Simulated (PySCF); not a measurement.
# Excited-state calculation, with input and output: C$_{6}$H$_{6}$N$_{2}$O

C$_{6}$H$_{6}$N$_{2}$O (acetylpyrazine), SMILES CC(=O)c1cnccn1, computed with TDDFT PBE0/def2-SVPD, vertical, gas phase, core orbitals frozen in the response (PySCF 2.14.0).

The geometry comes from this level: GFN2-xTB.

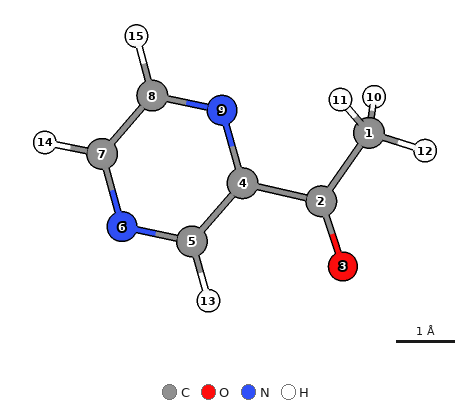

The structure as given in the input (ball-and-stick view, seen at a tilt; atoms are numbered from 1 in the order of the input). Bond lengths as drawn: C–C 1.39 to 1.50 Å, C–H 1.08 to 1.09 Å, C–N 1.32 to 1.33 Å and C–O 1.21 Å.

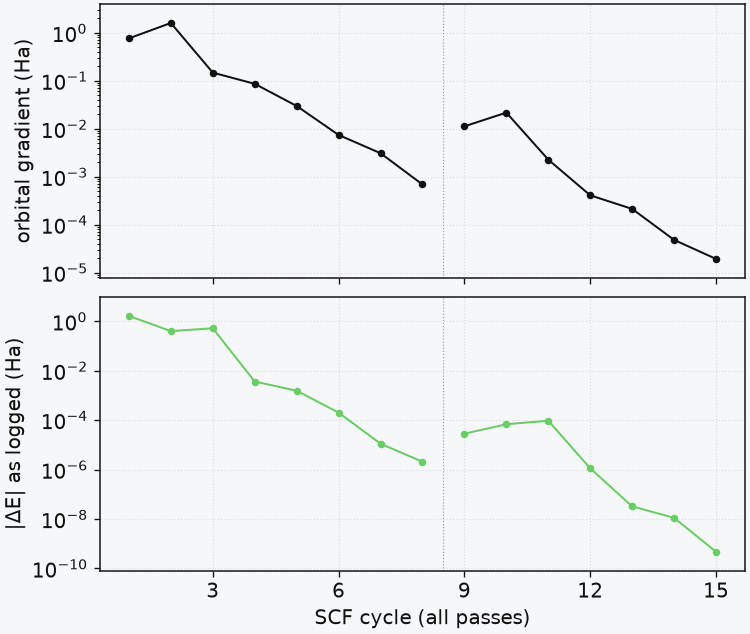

Convergence of the self-consistent field: orbital gradient and size of the energy change against the SCF cycle. The dotted line marks the change from a coarse to the final integration grid. The first 8 cycles use a coarse grid, the final grid takes over at cycle 9, and the field converges after 15 cycles in all.

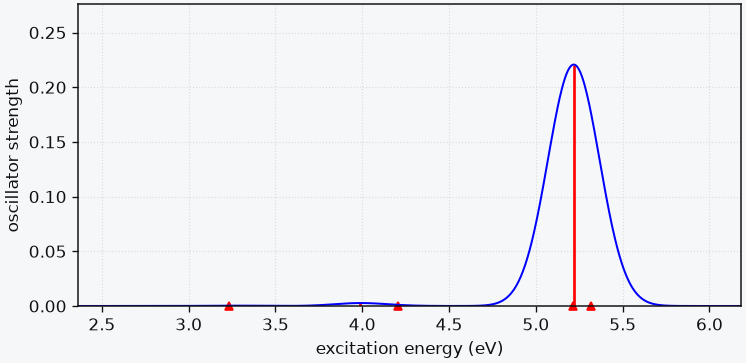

Computed excitations as sticks (degenerate states added up, dark ones marked on the axis), with a Gaussian envelope of 0.35 eV full width at half maximum, scaled to the tallest. Of the 6 states the lowest lies at 3.23 eV (f = 0.000); the strongest line is at 5.22 eV, or 238 nm (f = 0.221).

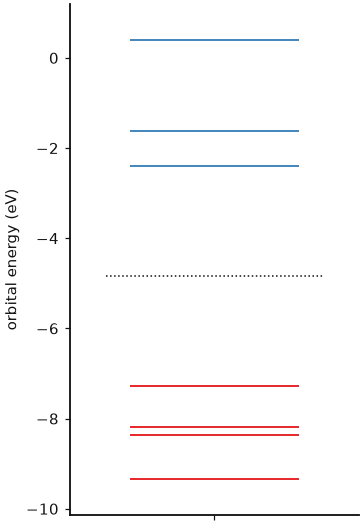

Orbital energies near the frontier; the dotted line parts filled from empty levels, and levels within 0.02 eV of each other stand side by side. Highest filled −7.29 eV, lowest empty −2.41 eV, 4.88 eV apart.

These pictures come from the run below.

### Input
```
{"job": {"kind": "uv", "xc": "PBE0", "basis": "def2-SVPD", "nstates": 6, "ntriplets": 2}, "charge": 0, "multiplicity": 1}
C     -2.180081     1.073126    -0.432654
C     -1.561102    -0.291701    -0.475252
O     -2.151912    -1.295386    -0.795808
C     -0.117979    -0.336971    -0.084390
C      0.585813    -1.543539    -0.076648
N      1.862455    -1.601461     0.263151
C      2.449117    -0.463121     0.597788
C      1.754413     0.743255     0.593036
N      0.480222     0.804554     0.254491
H     -2.089946     1.477315     0.573038
H     -1.631719     1.736129    -1.097949
H     -3.224488     1.021906    -0.727243
H      0.102478    -2.470692    -0.351177
H      3.492759    -0.523258     0.872539
H      2.225558     1.677832     0.865167
```

The first line tells a small driver script what to run in PySCF; the rest is the geometry in Å.

Launch command:
```bash
OMP_NUM_THREADS=1 python <driver script> task.json out
```

### Log
```
coarse grid: 13448 points
cycle   1  E = -416.0205273535  dE =  1.657e+00  |g| = 7.655e-01  |ddm| = 8.856e+00
cycle   2  E = -415.6198954699  dE =  4.006e-01  |g| = 1.606e+00  |ddm| = 5.539e+00
cycle   3  E = -416.1414218444  dE = -5.215e-01  |g| = 1.483e-01  |ddm| = 4.194e+00
cycle   4  E = -416.1450667375  dE = -3.645e-03  |g| = 8.661e-02  |ddm| = 7.155e-01
cycle   5  E = -416.1466167020  dE = -1.550e-03  |g| = 2.991e-02  |ddm| = 2.681e-01
cycle   6  E = -416.1468179417  dE = -2.012e-04  |g| = 7.439e-03  |ddm| = 1.055e-01
cycle   7  E = -416.1468290255  dE = -1.108e-05  |g| = 3.097e-03  |ddm| = 3.109e-02
cycle   8  E = -416.1468310965  dE = -2.071e-06  |g| = 6.909e-04  |ddm| = 1.580e-02
final grid: 132672 points
cycle   9  E = -416.2056852619  dE = -2.812e-05  |g| = 1.126e-02  |ddm| = 2.080e-01
cycle  10  E = -416.2056169568  dE =  6.831e-05  |g| = 2.174e-02  |ddm| = 6.622e-02
cycle  11  E = -416.2057114636  dE = -9.451e-05  |g| = 2.274e-03  |ddm| = 3.732e-02
cycle  12  E = -416.2057125822  dE = -1.119e-06  |g| = 4.104e-04  |ddm| = 7.959e-03
cycle  13  E = -416.2057126146  dE = -3.233e-08  |g| = 2.137e-04  |ddm| = 2.149e-03
cycle  14  E = -416.2057126257  dE = -1.110e-08  |g| = 4.824e-05  |ddm| = 8.839e-04
cycle  15  E = -416.2057126261  dE = -4.700e-10  |g| = 1.940e-05  |ddm| = 1.796e-04
converged SCF energy = -416.2057126261

Static polarisability (au): isotropic 84.201, principal 50.653 88.079 113.872

Singlet excitations
state   eV       nm        f      main configurations
  1   3.2316    383.7   0.00034   H->L 0.96
  2   3.9880    310.9   0.00268   H-1->L 0.50, H->L+1 0.44
  3   4.2083    294.6   0.00015   H->L+1 0.48, H-1->L 0.41
  4   5.2138    237.8   0.00148   H-1->L+1 0.88
  5   5.2183    237.6   0.22069   H-2->L 0.85
  6   5.3162    233.2   0.00000   H-3->L 0.94

Triplet excitations (Tamm-Dancoff, eV): 2.7626 3.3541
```

### Key numbers

- outcome: converged
- total energy: −416.205713 hartree
- HOMO: −7.29 eV
- LUMO: −2.41 eV
- dipole moment: 3.20 D
- mean polarisability: 84.20 a.u.
- lowest singlet excitation: 3.23 eV
- hardware: 1 CPU thread, shared host
- wall time: 39 s
- peak memory: 0.95 GiB

Hardware used: one thread of Arm Neoverse V1. The machine was shared with other jobs.
